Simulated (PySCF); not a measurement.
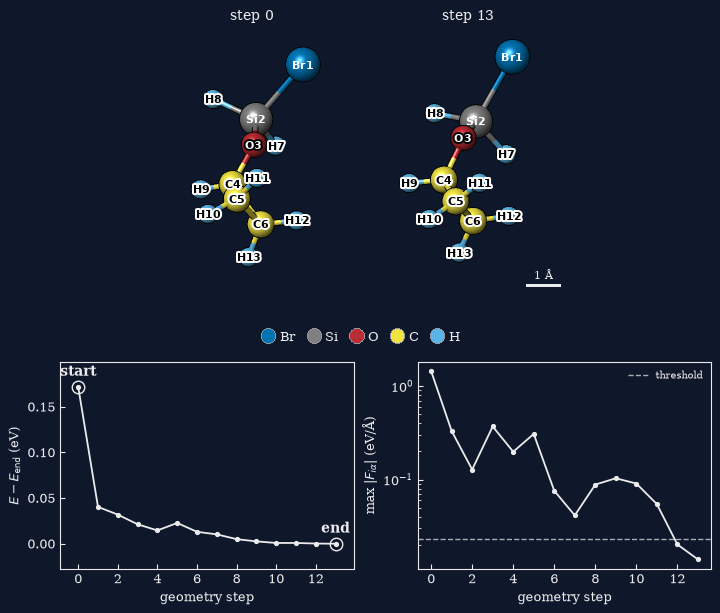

First and last geometry of a relaxation of C3H7BrOSi, with the history of the run. Style: ball-and-stick. Shown from a free direction.

The start comes from GFN2-xTB.

All numbers below come from PBE0-D3(BJ)/def2-SVP geometry optimisation, gas phase in PySCF. 

### Did the run converge, and what did it change?

It converged. The atom that moves furthest after the best rigid fit is H7 (0.70 Å). By element the largest moves are H 0.70 Å, O 0.36 Å, Br 0.35 Å, C 0.24 Å, Si 0.17 Å. Some distances before and after: Si2–O3 1.606 → 1.660 Å, Si2–H8 1.455 → 1.489 Å, Si2–H7 1.455 → 1.489 Å, Br1–Si2 2.190 → 2.210 Å. Among the angles between lasting bonds that change: Si2–O3–C4 130.9° → 122.6°, Br1–Si2–O3 100.5° → 106.4°, O3–Si2–H7 113.7° → 111.3°. Among other motions, torsion angles change about O3–C4 by about 35°. The energy falls by 0.172 eV in 13 geometry steps. Largest force component: 1.4 eV/Å at the start, 0.014 eV/Å at the end.

| step | E − E(0), eV | largest force component, eV/Å |
| --- | --- | --- |
| 0 | 0.0000 | 1.4483 |
| 1 | -0.1315 | 0.3308 |
| 2 | -0.1399 | 0.1278 |
| 3 | -0.1505 | 0.3701 |
| 4 | -0.1572 | 0.1984 |
| 5 | -0.1491 | 0.3078 |
| 6 | -0.1587 | 0.0757 |
| 7 | -0.1615 | 0.0413 |
| 8 | -0.1668 | 0.0883 |
| 9 | -0.1692 | 0.1032 |
| 10 | -0.1710 | 0.0906 |
| 11 | -0.1709 | 0.0546 |
| 12 | -0.1716 | 0.0202 |
| 13 | -0.1718 | 0.0139 |

The PBE0-D3(BJ)/def2-SVP geometry optimisation behind this (13 atoms in its input) needed 2.2 min of wall time on one thread (processor not recorded).
